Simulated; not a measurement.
**Ligand exchange: CH2BrF + GeH2(CH3)2 → CH3F + GeH(CH3)2Br**

Species: CH2BrF (bromofluoromethane) `FCBr`, singlet; GeH2(CH3)2, singlet; CH3F (fluoromethane) `CF`, singlet; GeH(CH3)2Br, singlet. The partners trade Br for H: C–Br and Ge–H bonds give way to C–H and Ge–Br.

Shapes, held fixed at every level: PBE0-D4/def2-TZVP. Programs: an electronic-structure code. Electronic energies: no zero-point or thermal term.

```csv
level,kind,ΔE (kJ/mol),less CCSD(T)/def2-TZVPP
HF/def2-TZVPP,Hartree–Fock,-166.1,-16.0
B3LYP-D4/def2-TZVPP,global hybrid,-150.2,-0.1
wB97M-V/def2-TZVPP,range-separated hybrid,-150.8,-0.7
wB97X-V/def2-TZVPP,range-separated hybrid,-149.9,+0.2
B2PLYP/def2-TZVPP,double hybrid,-150.5,-0.4
MP2/def2-TZVPP,perturbation theory,-156.4,-6.3
CCSD/def2-TZVPP,coupled cluster or CI,-152.6,-2.5
CCSD(T)/def2-TZVPP,coupled cluster or CI,-150.1,0.0
```

The highest level, CCSD(T)/def2-TZVPP, gives ΔE = -150.1 kJ/mol; the levels span -166.1 to -149.9. The column of differences is taken from that level and isn't an error. No measured value is set beside it here. Relativity is left out for Br, Ge. Outer-core shells of Br, Ge are correlated in most correlated rows, in sets that cover them unevenly.

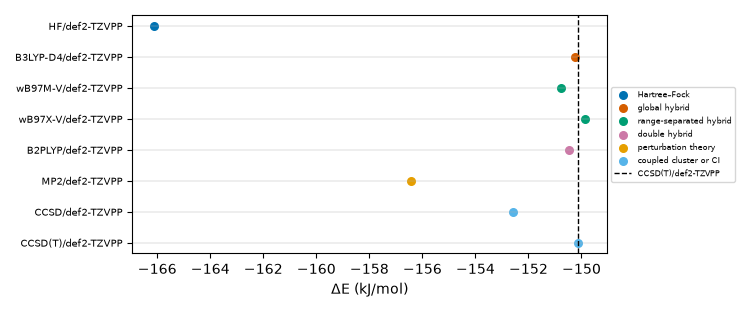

The values of the table, level by level.

Timing: 23 timed runs behind this (inputs of 5 to 11 atoms) took 0.8 s to 4.2 min of wall time each (median 7.5 s), on 2 threads of AMD EPYC 7R13 (where recorded), plus one NVIDIA H100 GPU for 2 of the runs. Some hosts and some GPUs were shared with other jobs. The program was a development build.
